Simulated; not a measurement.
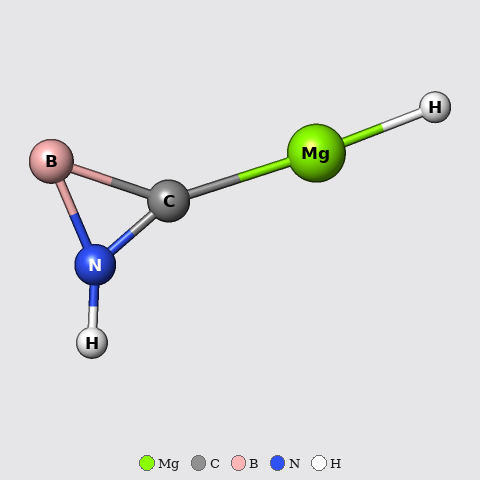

Ball-and-stick drawing of a structure. Every bond is drawn as one stick, whatever its order.

Question: What is the molecular formula?

Answer: CH2BMgN, 6 atoms: 1 carbon, 2 hydrogen, 1 boron, 1 magnesium and 1 nitrogen.

Question: How many atoms are distinct by symmetry?

Answer: 6: 1 Mg, 1 C, 1 B, 1 N, 1 H, 1 H.

More results for the same structure follow; atom numbers are the same in all pictures, views and colours differ. Computed geometry: PBE0-D4/def2-TZVP optimisation. No frequency run is at hand to confirm it as a minimum.

**Geometry**

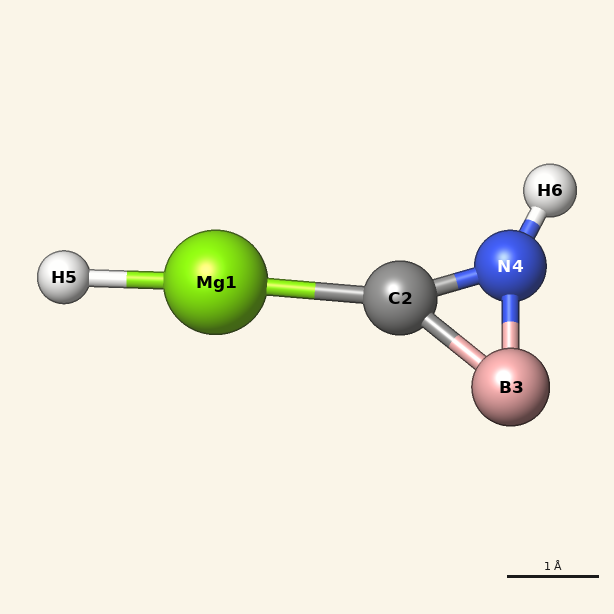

Numbered structure. No frequency run is at hand to confirm it as a minimum.

Which atoms are bonded, and how long are the bonds?

```csv
bond,length (Å)
Mg1–C2,2.060
Mg1–H5,1.688
C2–B3,1.652
C2–N4,1.282
B3–N4,1.479
N4–H6,1.019
```

**Charges**

The questions are on Mulliken charges. No frequency run is at hand to confirm it as a minimum. Properties computed with RKS PBE0-D4/def2-TZVP.

Question: Which atom carries the highest charge (most positive or least negative)?

Answer: Mg1 (0.44 e).

Question: And the lowest?

Answer: B3 (−0.35 e).

List the Mulliken charges.

| atom | value (e) |
| --- | --- |
| Mg1 | 0.44 |
| C2 | −0.10 |
| B3 | −0.35 |
| N4 | −0.14 |
| H5 | −0.09 |
| H6 | 0.25 |

**Dipole moment**

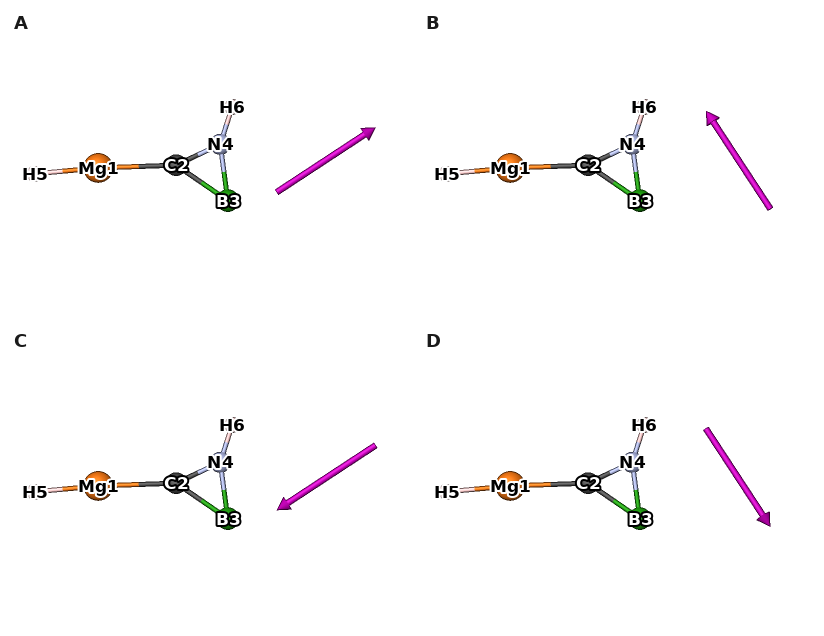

The same molecule four times, each with an arrow. No frequency run is at hand to confirm it as a minimum. Properties computed with RKS PBE0-D4/def2-TZVP.

Question: Which arrow points along the dipole moment, from the negative to the positive end?

Answer: B. The dipole moment is 5.68 D; it points from the side of B3 to the side of H5 (the outermost atoms at the two ends).

**Electronic properties**

No frequency run is at hand to confirm it as a minimum. Properties computed with RKS PBE0-D4/def2-TZVPP.

What does the calculation give?

- HOMO energy (Kohn–Sham orbital): −4.71 eV
- LUMO energy (Kohn–Sham orbital): −2.20 eV
- HOMO–LUMO gap: 2.51 eV

Mulliken values depend strongly on the basis set and can even reverse the polarity of a bond.

Wall time of the runs with 6 atoms in the input: PBE0-D4/def2-TZVPP, 1.8 s; PBE0-D4/def2-TZVP, 22 s. They ran on 2 threads of Arm Neoverse V1. Launch command: `dft run in.yaml --threads 2 --pin off --events-out ev --progress --plain --max-ram 4352MiB`. This isn't a like-for-like benchmark. The hosts were shared with other jobs. The program was a development build.
